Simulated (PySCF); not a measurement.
# C₃H₉NSi: core binding energies at several levels of theory

Aim: compute the core binding energies of C₃H₉NSi (`C=CCN[SiH3]`) at several levels, and see how far they spread and what each costs.

The runs use PySCF 2.14.0, with density-fitted response routines of our own; the level of theory stands in each step. All values are computed, except where a source is named. Atoms are numbered from 0 throughout.

### 1 The molecule as given

14 atoms, charge 0, multiplicity 1; geometry from: GFN2-xTB. The atoms were then displaced at random by about 0.01 Å, so the start is not that level's minimum.

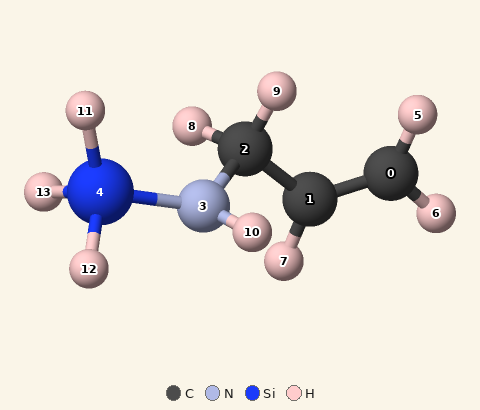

The starting geometry (carbon dark grey, nitrogen light blue, silicon blue, hydrogen pink), atoms numbered; sticks join atoms by distance.

### 2 Geometry optimisation at PBE0-D3(BJ)/def2-SVP

Job settings and geometry (Å):

```
{"job": {"xc": "PBE0", "basis": "def2-SVP", "d3": "d3bj", "grid": 1, "shake": 0.01, "kind": "geom"}, "charge": 0, "multiplicity": 1}
C     -2.634670     0.075430     0.210530
C     -1.522380     0.422730    -0.377490
C     -0.317080    -0.444570    -0.416290
N      0.890580     0.289360     0.066600
Si     2.460510    -0.017540    -0.464620
H     -2.793240    -0.847960     0.688710
H     -3.495620     0.759850     0.211900
H     -1.376870     1.394600    -0.858940
H     -0.091410    -0.734190    -1.421050
H     -0.476620    -1.359780     0.186640
H      0.700590     0.636530     1.012540
H      3.011030    -1.334610    -0.098670
H      3.220270     1.045870     0.184240
H      2.417750     0.099200    -1.906900
```

Started as:

```bash
> OMP_NUM_THREADS=1 python probes_run.py task.json out
```

This one command runs all jobs of the session in turn.

Output:

```text
step   0  E = -463.40377961  max force = 0.055709
step   1  E = -463.41320429  max force = 0.006108
step   2  E = -463.41343839  max force = 0.002087
step   3  E = -463.41345509  max force = 0.004082
step   4  E = -463.41353389  max force = 0.001360
step   5  E = -463.41355782  max force = 0.000838
step   6  E = -463.41359187  max force = 0.000683
step   7  E = -463.41361977  max force = 0.000315
step   8  E = -463.41362417  max force = 0.000169
optimisation converged
```

Run time: 34 s. Hardware: 1 thread of Arm Neoverse V2, shared host; peak memory 0.5 GiB.

Relaxation path:

| step | energy from step 0 (eV) | largest force component (eV/Å) |
| --- | --- | --- |
| 0 | 0.0000 | 2.8647 |
| 1 | -0.2565 | 0.3141 |
| 2 | -0.2628 | 0.1073 |
| 3 | -0.2633 | 0.2099 |
| 4 | -0.2654 | 0.0699 |
| 5 | -0.2661 | 0.0431 |
| 6 | -0.2670 | 0.0351 |
| 7 | -0.2678 | 0.0162 |
| 8 | -0.2679 | 0.0087 |

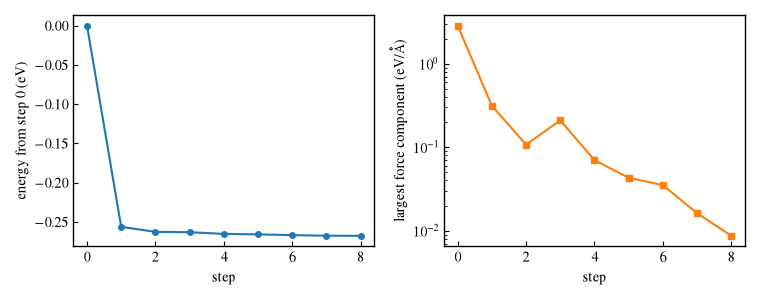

Energy and largest force along the relaxation.

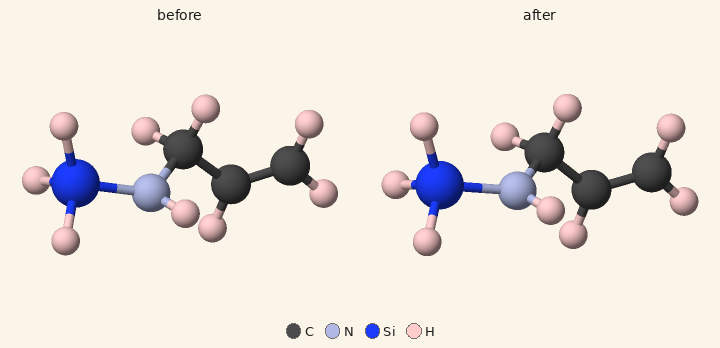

The geometry before (left) and after (right).

Distances of close pairs at the start and the end, largest changes first:

| bond | before (Å) | after (Å) | change (Å) |
| --- | --- | --- | --- |
| Si4–H13 | 1.448 | 1.496 | +0.048 |
| C2–N3 | 1.493 | 1.446 | -0.047 |
| N3–Si4 | 1.686 | 1.730 | +0.045 |
| C0–H5 | 1.052 | 1.095 | +0.044 |
| C2–H8 | 1.070 | 1.106 | +0.036 |
| Si4–H12 | 1.459 | 1.494 | +0.035 |
| Si4–H11 | 1.474 | 1.503 | +0.030 |
| C0–C1 | 1.305 | 1.333 | +0.028 |

The end geometry stands in the next job.

| at the end point | value |
| --- | --- |
| point group (found at 0.08 Å tolerance) | C1 |
| rotational constants (GHz, main isotopes) | 19.437, 1.440, 1.427 |
| dipole moment (D) | 0.94 |

### 3 Core-electron binding energies: SCAN, X2C

Job settings and geometry (Å):

```
{"job": {"kind": "xps"}, "charge": 0, "multiplicity": 1}
C     -2.674918     0.164755     0.131701
C     -1.493093     0.470363    -0.404282
C     -0.307414    -0.445547    -0.436554
N      0.855731     0.169081     0.164272
Si     2.486805    -0.062219    -0.365034
H     -2.855329    -0.813195     0.591189
H     -3.507752     0.872824     0.127555
H     -1.328291     1.460906    -0.846149
H     -0.063842    -0.673716    -1.490942
H     -0.579382    -1.414091     0.029641
H      0.694739     0.492044     1.112192
H      3.089247    -1.406573    -0.064935
H      3.330110     0.969207     0.310231
H      2.528060     0.106199    -1.850900
```

With the program's defaults for keys left out, this is: delta-SCF UKS SCAN, pcX-2 on the ionised atom, pcseg-1 elsewhere, spin-free X2C.

Output:

```text
ground state, core basis on atom 0 (C), 150 functions
  cycle   1  E = -464.39566834  |g| = 4.99e-01
  cycle   2  E = -464.32340647  |g| = 7.28e-01
  cycle   3  E = -464.45550915  |g| = 1.07e-01
  cycle   4  E = -464.45790253  |g| = 4.87e-02
  cycle   5  E = -464.45843502  |g| = 1.76e-02
  cycle   6  E = -464.45850717  |g| = 7.05e-03
  cycle   7  E = -464.45851943  |g| = 8.60e-04
  cycle   8  E = -464.45851907  |g| = 3.00e-04
  E(ground) = -464.49941111 Eh
hole in C 1s of atom 0
  cycle   1  E = -453.21425984  |g| = 1.50e+00
  cycle   2  E = -451.49508345  |g| = 2.08e+00
  cycle   3  E = -453.49125357  |g| = 7.59e-01
  cycle   4  E = -453.73156503  |g| = 3.55e-01
  cycle   5  E = -453.78541013  |g| = 1.29e-01
  cycle   6  E = -453.79216700  |g| = 2.87e-02
  cycle   7  E = -453.79263490  |g| = 1.26e-02
  cycle   8  E = -453.79272044  |g| = 5.81e-03
  cycle   9  E = -453.79274264  |g| = 2.39e-03
  cycle  10  E = -453.79274844  |g| = 1.33e-03
  cycle  11  E = -453.79275149  |g| = 4.90e-04
  E(ion) = -453.83282948 Eh   <S^2> = 0.7861   hole on atom = 1.000   binding energy = 290.252 eV
ground state, core basis on atom 1 (C), 150 functions
  cycle   1  E = -464.45912777  |g| = 6.26e-02
  cycle   2  E = -464.45833729  |g| = 6.22e-02
  cycle   3  E = -464.45897057  |g| = 3.84e-02
  cycle   4  E = -464.45935965  |g| = 6.48e-03
  cycle   5  E = -464.45937070  |g| = 8.37e-04
  cycle   6  E = -464.45937089  |g| = 3.47e-04
  E(ground) = -464.50021446 Eh
hole in C 1s of atom 1
  cycle   1  E = -453.20680366  |g| = 1.51e+00
  cycle   2  E = -451.00243316  |g| = 2.23e+00
  cycle   3  E = -453.51634682  |g| = 6.42e-01
  cycle   4  E = -453.66351897  |g| = 4.88e-01
  cycle   5  E = -453.77095900  |g| = 1.51e-01
  cycle   6  E = -453.78270431  |g| = 3.74e-02
  cycle   7  E = -453.78342835  |g| = 1.32e-02
  cycle   8  E = -453.78358127  |g| = 6.73e-03
  cycle   9  E = -453.78365787  |g| = 4.96e-03
  cycle  10  E = -453.78371466  |g| = 3.71e-03
  cycle  11  E = -453.78376332  |g| = 2.82e-03
  cycle  12  E = -453.78379178  |g| = 1.30e-03
  cycle  13  E = -453.78379905  |g| = 5.45e-04
  cycle  14  E = -453.78379943  |g| = 1.90e-04
  E(ion) = -453.82371722 Eh   <S^2> = 0.8284   hole on atom = 1.000   binding energy = 290.522 eV
ground state, core basis on atom 2 (C), 150 functions
  cycle   1  E = -464.45824561  |g| = 5.92e-02
  cycle   2  E = -464.45798046  |g| = 3.77e-02
  cycle   3  E = -464.45791288  |g| = 4.03e-02
  cycle   4  E = -464.45835242  |g| = 6.48e-03
  cycle   5  E = -464.45836461  |g| = 6.64e-04
  cycle   6  E = -464.45836519  |g| = 2.23e-04
  E(ground) = -464.49859898 Eh
hole in C 1s of atom 2
  cycle   1  E = -453.17567381  |g| = 1.51e+00
  cycle   2  E = -452.13604282  |g| = 2.05e+00
  cycle   3  E = -453.64349902  |g| = 4.41e-01
  cycle   4  E = -453.66689010  |g| = 3.55e-01
  cycle   5  E = -453.73692436  |g| = 7.42e-02
  cycle   6  E = -453.73950403  |g| = 1.71e-02
  cycle   7  E = -453.73966086  |g| = 7.49e-03
  cycle   8  E = -453.73969991  |g| = 3.76e-03
  cycle   9  E = -453.73971323  |g| = 2.53e-03
  cycle  10  E = -453.73972350  |g| = 1.64e-03
  cycle  11  E = -453.73973353  |g| = 1.28e-03
  cycle  12  E = -453.73974361  |g| = 1.01e-03
  cycle  13  E = -453.73975775  |g| = 5.98e-04
  cycle  14  E = -453.73975923  |g| = 3.84e-04
  E(ion) = -453.77855554 Eh   <S^2> = 0.7761   hole on atom = 1.000   binding energy = 291.707 eV
ground state, core basis on atom 3 (N), 150 functions
  cycle   1  E = -464.47221330  |g| = 7.39e-02
  cycle   2  E = -464.47218155  |g| = 2.31e-02
  cycle   3  E = -464.47211182  |g| = 2.91e-02
  cycle   4  E = -464.47228515  |g| = 5.15e-03
  cycle   5  E = -464.47229428  |g| = 9.76e-04
  cycle   6  E = -464.47229413  |g| = 2.97e-04
  E(ground) = -464.51113942 Eh
hole in N 1s of atom 3
  cycle   1  E = -448.89953059  |g| = 1.87e+00
  cycle   2  E = -447.96245408  |g| = 2.22e+00
  cycle   3  E = -449.50625406  |g| = 4.89e-01
  cycle   4  E = -449.54720816  |g| = 3.31e-01
  cycle   5  E = -449.60579918  |g| = 1.12e-01
  cycle   6  E = -449.61226343  |g| = 3.30e-02
  cycle   7  E = -449.61279781  |g| = 5.41e-03
  cycle   8  E = -449.61281520  |g| = 2.70e-03
  cycle   9  E = -449.61282137  |g| = 1.27e-03
  cycle  10  E = -449.61282324  |g| = 7.52e-04
  cycle  11  E = -449.61282478  |g| = 6.53e-04
  cycle  12  E = -449.61282779  |g| = 5.53e-04
  cycle  13  E = -449.61283379  |g| = 3.71e-04
  E(ion) = -449.65039222 Eh   <S^2> = 0.7672   hole on atom = 1.000   binding energy = 404.382 eV
ground state, core basis on atom 4 (Si), 161 functions
  cycle   1  E = -464.55480908  |g| = 2.88e-01
  cycle   2  E = -464.55488749  |g| = 3.93e-02
  cycle   3  E = -464.55487498  |g| = 2.98e-02
  cycle   4  E = -464.55499763  |g| = 9.97e-03
  cycle   5  E = -464.55502114  |g| = 1.37e-03
  cycle   6  E = -464.55502079  |g| = 3.73e-04
  E(ground) = -464.55415699 Eh
hole in Si 1s of atom 4
  cycle   1  E = -395.62846588  |g| = 4.35e+00
  cycle   2  E = -394.30475814  |g| = 2.45e+00
  cycle   3  E = -392.41071444  |g| = 2.15e+00
  cycle   4  E = -396.59670862  |g| = 3.88e-01
  cycle   5  E = -396.64790788  |g| = 2.54e-01
  cycle   6  E = -396.67548249  |g| = 1.02e-01
  cycle   7  E = -396.68090472  |g| = 2.06e-02
  cycle   8  E = -396.68105939  |g| = 1.06e-02
  cycle   9  E = -396.68109455  |g| = 7.03e-03
  cycle  10  E = -396.68112192  |g| = 1.36e-03
  cycle  11  E = -396.68112253  |g| = 3.46e-04
  E(ion) = -396.68838303 Eh   <S^2> = 0.7523   hole on atom = 1.000   binding energy = 1846.722 eV
hole in Si 2p of atom 4
  cycle   1  E = -460.28933770  |g| = 1.23e+00
  cycle   2  E = -458.95721986  |g| = 1.57e+00
  cycle   3  E = -460.30108283  |g| = 6.91e-01
  cycle   4  E = -460.59556886  |g| = 1.38e-01
  cycle   5  E = -460.59580031  |g| = 1.62e-01
  cycle   6  E = -460.60814222  |g| = 4.07e-02
  cycle   7  E = -460.60891993  |g| = 1.47e-02
  cycle   8  E = -460.60900983  |g| = 7.72e-03
  cycle   9  E = -460.60904180  |g| = 8.50e-04
  cycle  10  E = -460.60904257  |g| = 2.38e-04
  E(ion) = -460.61986799 Eh   <S^2> = 0.7519   hole on atom = 1.003   binding energy = 107.057 eV
  2p3/2 = 106.869 eV   2p1/2 = 107.493 eV
```

Run time: 31 s. Hardware: 1 thread of Arm Neoverse V2, shared host; peak memory 0.6 GiB.

The holes in one table. −ε is the ground-state orbital energy:

| hole | stands for | environment | ΔSCF (eV; 2p as the shell's mean) | −ε (eV) | ⟨S²⟩ |
| --- | --- | --- | --- | --- | --- |
| C1s on C0 | C0 | terminal =CH2 carbon | 290.25 | 273.6 | 0.786 |
| C1s on C1 | C1 | alkene CH | 290.52 | 273.8 | 0.828 |
| C1s on C2 | C2 | allylic sp3 CH2 bonded to N | 291.71 | 274.7 | 0.776 |
| N1s on N3 | N3 | nitrogen bonded to C, Si, H | 404.38 | 385.6 | 0.767 |
| Si1s on Si4 | Si4 | silicon bonded to N, 3 H | 1846.72 | 1793.4 | 0.752 |
| Si2p on Si4 | Si4 | silicon bonded to N, 3 H | 107.08 | 96.2 | 0.752 |

With the spin-orbit splitting: Si4 2p3/2 106.87, 2p1/2 107.49 eV. The table gives each 2p level as the mean over the whole 2p shell (two parts 2p3/2, one part 2p1/2), which differs a little from the single hole in the log.

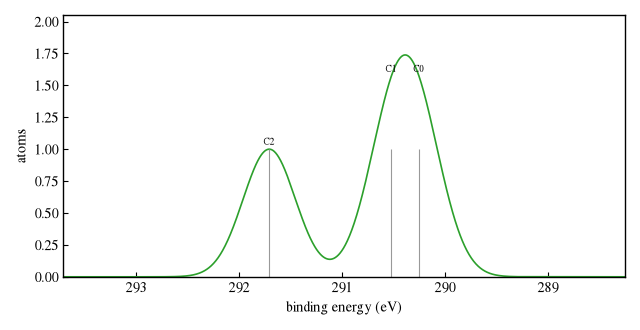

The C1s photoelectron lines, weighted by the number of atoms. Lines are broadened to a width of 0.60 eV (Gaussian).

### 4 Core-electron binding energies: B3LYP, X2C

Settings changed since step 3:

```diff
@@ -1,2 +1,2 @@
-{"job": {"kind": "xps"}, "charge": 0, "multiplicity": 1}
+{"job": {"kind": "xps", "xc": "B3LYP"}, "charge": 0, "multiplicity": 1}
 C     -2.674918     0.164755     0.131701
```

With the program's defaults for keys left out, this is: delta-SCF UKS B3LYP, pcX-2 on the ionised atom, pcseg-1 elsewhere, spin-free X2C.

Output:

```text
ground state, core basis on atom 0 (C), 150 functions
  cycle   1  E = -464.54418782  |g| = 4.22e-01
  cycle   2  E = -464.51325953  |g| = 5.60e-01
  cycle   3  E = -464.58684150  |g| = 7.24e-02
  cycle   4  E = -464.58782464  |g| = 3.20e-02
  cycle   5  E = -464.58806560  |g| = 7.18e-03
  cycle   6  E = -464.58807465  |g| = 3.85e-03
  cycle   7  E = -464.58807835  |g| = 3.57e-04
  E(ground) = -464.58762208 Eh
hole in C 1s of atom 0
  cycle   1  E = -453.34677373  |g| = 1.51e+00
  cycle   2  E = -451.76159591  |g| = 2.06e+00
  cycle   3  E = -453.65571970  |g| = 7.15e-01
  cycle   4  E = -453.87292905  |g| = 3.03e-01
  cycle   5  E = -453.91162517  |g| = 9.92e-02
  cycle   6  E = -453.91570631  |g| = 1.68e-02
  cycle   7  E = -453.91584967  |g| = 6.26e-03
  cycle   8  E = -453.91587791  |g| = 1.90e-03
  cycle   9  E = -453.91588343  |g| = 9.46e-04
  cycle  10  E = -453.91588539  |g| = 4.85e-04
  E(ion) = -453.91546531 Eh   <S^2> = 0.7687   hole on atom = 1.000   binding energy = 290.404 eV
ground state, core basis on atom 1 (C), 150 functions
  cycle   1  E = -464.58864625  |g| = 4.33e-02
  cycle   2  E = -464.58852343  |g| = 2.76e-02
  cycle   3  E = -464.58856567  |g| = 2.41e-02
  cycle   4  E = -464.58870978  |g| = 3.08e-03
  cycle   5  E = -464.58871237  |g| = 3.09e-04
  E(ground) = -464.58808231 Eh
hole in C 1s of atom 1
  cycle   1  E = -453.34087571  |g| = 1.52e+00
  cycle   2  E = -451.32881836  |g| = 2.18e+00
  cycle   3  E = -453.68378696  |g| = 5.99e-01
  cycle   4  E = -453.83674744  |g| = 3.88e-01
  cycle   5  E = -453.90154003  |g| = 1.06e-01
  cycle   6  E = -453.90706290  |g| = 2.22e-02
  cycle   7  E = -453.90731655  |g| = 7.60e-03
  cycle   8  E = -453.90736693  |g| = 3.06e-03
  cycle   9  E = -453.90738976  |g| = 2.11e-03
  cycle  10  E = -453.90740190  |g| = 1.23e-03
  cycle  11  E = -453.90740582  |g| = 4.49e-04
  E(ion) = -453.90688945 Eh   <S^2> = 0.7765   hole on atom = 1.000   binding energy = 290.650 eV
ground state, core basis on atom 2 (C), 150 functions
  cycle   1  E = -464.58737992  |g| = 4.31e-02
  cycle   2  E = -464.58735979  |g| = 1.85e-02
  cycle   3  E = -464.58739562  |g| = 1.34e-02
  cycle   4  E = -464.58743653  |g| = 1.07e-03
  cycle   5  E = -464.58743697  |g| = 2.99e-04
  E(ground) = -464.58683909 Eh
hole in C 1s of atom 2
  cycle   1  E = -453.30922392  |g| = 1.52e+00
  cycle   2  E = -452.58778603  |g| = 1.88e+00
  cycle   3  E = -453.81176946  |g| = 3.41e-01
  cycle   4  E = -453.83777701  |g| = 2.29e-01
  cycle   5  E = -453.86466905  |g| = 4.29e-02
  cycle   6  E = -453.86551366  |g| = 9.54e-03
  cycle   7  E = -453.86556348  |g| = 2.68e-03
  cycle   8  E = -453.86556741  |g| = 1.46e-03
  cycle   9  E = -453.86556848  |g| = 6.73e-04
  cycle  10  E = -453.86556863  |g| = 2.02e-04
  E(ion) = -453.86502713 Eh   <S^2> = 0.7603   hole on atom = 1.000   binding energy = 291.755 eV
ground state, core basis on atom 3 (N), 150 functions
  cycle   1  E = -464.60002804  |g| = 5.40e-02
  cycle   2  E = -464.59994143  |g| = 2.86e-02
  cycle   3  E = -464.59997595  |g| = 2.56e-02
  cycle   4  E = -464.60010849  |g| = 1.95e-03
  cycle   5  E = -464.60010850  |g| = 2.73e-04
  E(ground) = -464.59968104 Eh
hole in N 1s of atom 3
  cycle   1  E = -449.03820735  |g| = 1.88e+00
  cycle   2  E = -448.34479490  |g| = 2.12e+00
  cycle   3  E = -449.68980931  |g| = 3.63e-01
  cycle   4  E = -449.72113487  |g| = 2.02e-01
  cycle   5  E = -449.74166434  |g| = 6.22e-02
  cycle   6  E = -449.74344014  |g| = 1.63e-02
  cycle   7  E = -449.74357532  |g| = 2.11e-03
  cycle   8  E = -449.74357873  |g| = 7.86e-04
  cycle   9  E = -449.74357946  |g| = 3.82e-04
  E(ion) = -449.74306267 Eh   <S^2> = 0.7588   hole on atom = 1.000   binding energy = 404.269 eV
ground state, core basis on atom 4 (Si), 161 functions
  cycle   1  E = -464.65717006  |g| = 1.66e-01
  cycle   2  E = -464.65725023  |g| = 4.34e-02
  cycle   3  E = -464.65727176  |g| = 3.18e-02
  cycle   4  E = -464.65743303  |g| = 1.14e-02
  cycle   5  E = -464.65746085  |g| = 1.35e-03
  cycle   6  E = -464.65746167  |g| = 3.82e-04
  E(ground) = -464.65704364 Eh
hole in Si 1s of atom 4
  cycle   1  E = -395.76824368  |g| = 4.39e+00
  cycle   2  E = -395.18577753  |g| = 2.32e+00
  cycle   3  E = -394.00853620  |g| = 1.73e+00
  cycle   4  E = -396.59498715  |g| = 6.23e-01
  cycle   5  E = -396.79593720  |g| = 2.96e-01
  cycle   6  E = -396.82696837  |g| = 1.58e-01
  cycle   7  E = -396.83876149  |g| = 3.11e-02
  cycle   8  E = -396.83920518  |g| = 1.61e-02
  cycle   9  E = -396.83933156  |g| = 3.51e-03
  cycle  10  E = -396.83933881  |g| = 1.12e-03
  cycle  11  E = -396.83933951  |g| = 3.33e-04
  E(ion) = -396.83891298 Eh   <S^2> = 0.7518   hole on atom = 1.000   binding energy = 1845.425 eV
hole in Si 2p of atom 4
  cycle   1  E = -460.39908533  |g| = 1.22e+00
  cycle   2  E = -460.22581700  |g| = 1.11e+00
  cycle   3  E = -460.67390535  |g| = 2.80e-01
  cycle   4  E = -460.71941732  |g| = 7.90e-02
  cycle   5  E = -460.72201146  |g| = 3.72e-02
  cycle   6  E = -460.72260924  |g| = 1.39e-02
  cycle   7  E = -460.72269686  |g| = 1.96e-03
  cycle   8  E = -460.72269838  |g| = 1.20e-03
  cycle   9  E = -460.72269912  |g| = 4.13e-04
  E(ion) = -460.72229434 Eh   <S^2> = 0.7521   hole on atom = 1.002   binding energy = 107.070 eV
  2p3/2 = 106.879 eV   2p1/2 = 107.498 eV
```

Run time: 34 s. Hardware: 1 thread of Arm Neoverse V2, shared host; peak memory 0.61 GiB.

Binding energies by hole, beside the orbital energy of the ground state; the difference holds orbital relaxation and, for a density functional, its self-interaction error:

| hole | stands for | environment | ΔSCF (eV; 2p as the shell's mean) | −ε (eV) | ⟨S²⟩ |
| --- | --- | --- | --- | --- | --- |
| C1s on C0 | C0 | terminal =CH2 carbon | 290.40 | 277.0 | 0.769 |
| C1s on C1 | C1 | alkene CH | 290.65 | 277.2 | 0.777 |
| C1s on C2 | C2 | allylic sp3 CH2 bonded to N | 291.76 | 278.0 | 0.760 |
| N1s on N3 | N3 | nitrogen bonded to C, Si, H | 404.27 | 389.3 | 0.759 |
| Si1s on Si4 | Si4 | silicon bonded to N, 3 H | 1845.43 | 1802.9 | 0.752 |
| Si2p on Si4 | Si4 | silicon bonded to N, 3 H | 107.09 | 98.8 | 0.752 |

With the spin-orbit splitting: Si4 2p3/2 106.88, 2p1/2 107.50 eV. The table gives each 2p level as the mean over the whole 2p shell (two parts 2p3/2, one part 2p1/2), which differs a little from the single hole in the log.

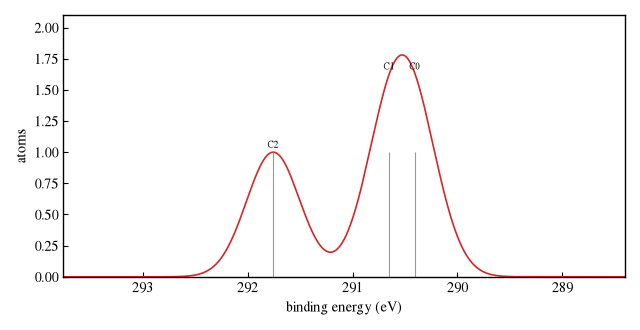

The C1s photoelectron lines, weighted by the number of atoms. Lines are broadened to a width of 0.60 eV (Gaussian).

(Part 1 of 4 ends here.)
